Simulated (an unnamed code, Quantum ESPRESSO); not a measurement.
# Are band offsets transitive? AlP, GaP and MgS

How the rows were computed: Quantum ESPRESSO 7.5, LDA with GBRV files. Each pair is a 5 + 5 layer (110) superlattice with atoms on ideal cubic sites at the pair's mean lattice constant; bulk valence tops are placed on the mean potential of each half. An offset X/Y is the valence top of Y less that of X.

| interface | a (Å) | valence offset (eV) |
| --- | --- | --- |
| AlP/GaP | 5.4 | +0.527 |
| GaP/MgS | 5.493 | −1.996 |

**Question.** What is the offset AlP/MgS, computed at a = 5.493 Å?

**Worked estimate.** If offsets were properties of the bulk crystals alone, they would add: +0.527 + (−1.996) = −1.469 eV.

What the calculation gave: −1.674 eV; the sum misses by +0.205 eV. The rule fails by more than 0.15 eV here. The three lattice constants differ by up to 1.7 %, so strain shifts of the valence tops enter the miss along with interface dipoles.

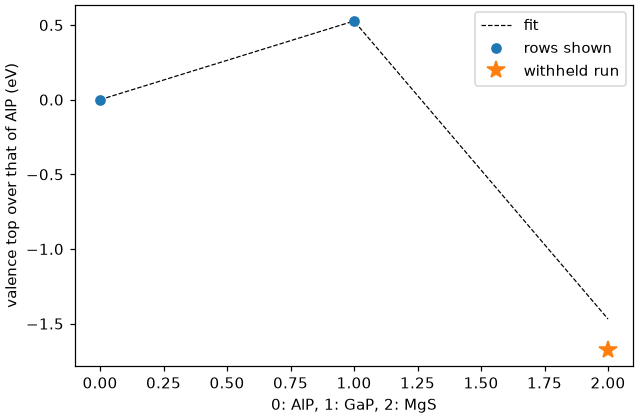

The rows shown, the fit and the withheld run.

Caveats: No interface relaxation, no spin-orbit coupling, thickness untested.

Measured cost of this study's runs, whether or not they are used above (LDA), on shared hosts:

| program | run | formula | atoms | k-mesh | cutoff | hardware | runs | wall time |
| --- | --- | --- | --- | --- | --- | --- | --- | --- |
| Quantum ESPRESSO's pw.x | SCF | various | 4 to 20 | 6×8×1 to 6×8×8 | 40 Ry | 4 MPI ranks of Arm Neoverse V1 | 6 | 7.4 s to 11 min each |
| Quantum ESPRESSO's pw.x | bands at fixed density | AlP; GaP; MgS | 4 | – | 40 Ry | 4 MPI ranks of Arm Neoverse V1 | 4 | 15 to 28 s each |
| Quantum ESPRESSO's average.x | – | various | 4 to 20 | – | – | 1 thread of Arm Neoverse V1 | 6 | 0.47 to 0.56 s each |
| Quantum ESPRESSO's pw.x | SCF | GaP; MgS; MgGaPS | 4 to 20 | 6×8×1 to 6×8×8 | 40 Ry | 4 MPI ranks of AMD EPYC 7R32 (Zen 2) | 3 | 11 s to 9.7 min each |
| Quantum ESPRESSO's pw.x | bands at fixed density | GaP; MgS | 4 | – | 40 Ry | 4 MPI ranks of AMD EPYC 7R32 (Zen 2) | 2 | 16 to 24 s each |
| Quantum ESPRESSO's average.x | – | GaP; MgS; MgGaPS | 4 to 20 | – | – | 1 thread of AMD EPYC 7R32 (Zen 2) | 3 | 0.77 to 1.1 s each |

Each time is that of one step. Some steps read the files of earlier runs, which need not all be listed here.
